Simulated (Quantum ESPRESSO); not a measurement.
# Dipole at the next field: 1T-IrO2, 1 layer

**Set-up.** Quantum ESPRESSO 7.5, PBE, GBRV ultrasoft; sawtooth field along the normal with dipole correction, ions clamped, threshold 1e-9 Ry; cell area 8.578 Å².

| field (V/Å) | dipole (e Å a cell) |
| --- | --- |
| 0 | 0.00002 |
| 0.1 | 0.01389 |
| 0.2 | 0.02775 |

One more run was made and is withheld. What is the dipole at 0.4 V/Å, and what electrostatic thickness 4πα/A follows from the rows?

**Fit.** The slope is (0.02775 − (0.00002))/0.2 = 0.1386 e Å²/V, so 4πα/A = 180.95 × 0.1386/8.578 = 2.92 Å. Linear response gives p = 0.00002 + 0.1386 × (0.4) = 0.05548 e Å; a parabola through the three rows gives 0.05544.

**The withheld run.** p = 0.05546 e Å. The line misses by 0.0 % of the induced dipole and the parabola by 0.0 %. The response is linear over this range.

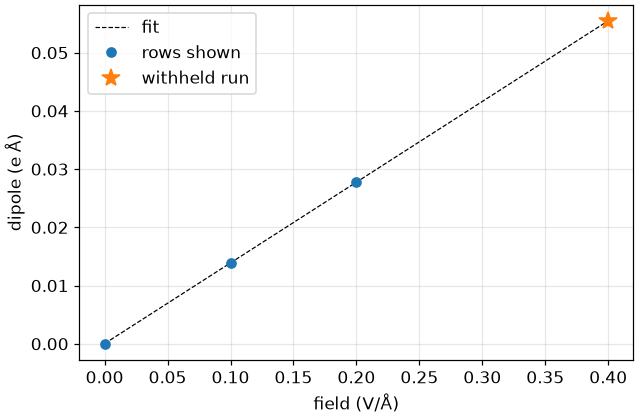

The rows shown, the fit and the withheld run.

**Limits.** Electrons alone respond; local and semilocal functionals tend to overscreen.

Wall times in the study that this comes from, which may hold more runs than are used here (Quantum ESPRESSO's pw.x, SCF, PBE, IrO2, 3 atoms, k-mesh 12×12×1, cutoff 40 Ry): 4 runs, 20 to 26 s each, on 4 MPI ranks of Arm Neoverse V2, shared host.
